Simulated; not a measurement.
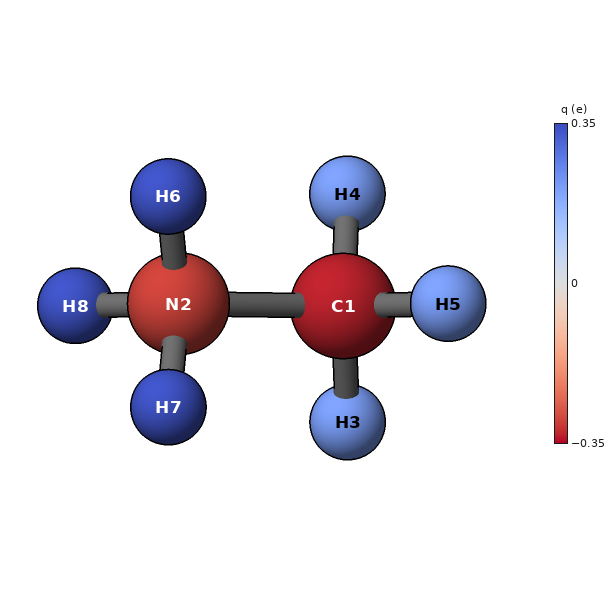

Atoms are coloured by their Mulliken charges. The species has charge +1 and is a spin singlet. Computed geometry: PBE0-D4/def2-TZVP optimisation. No frequency run is at hand to confirm it as a minimum. Method: RKS PBE0-D4/def2-TZVP.

Give the Mulliken charges atom by atom.

| atom | value (e) |
| --- | --- |
| C1 | −0.33 |
| N2 | −0.30 |
| H3 | 0.21 |
| H4 | 0.21 |
| H5 | 0.21 |
| H6 | 0.33 |
| H7 | 0.33 |
| H8 | 0.33 |

Mulliken values depend strongly on the basis set and can even reverse the polarity of a bond.

The PBE0-D4/def2-TZVP relaxation behind this (8 atoms in its input) took 5.5 s of wall time on 2 threads of Arm Neoverse V1. The host was shared with other jobs. The program was a development build.
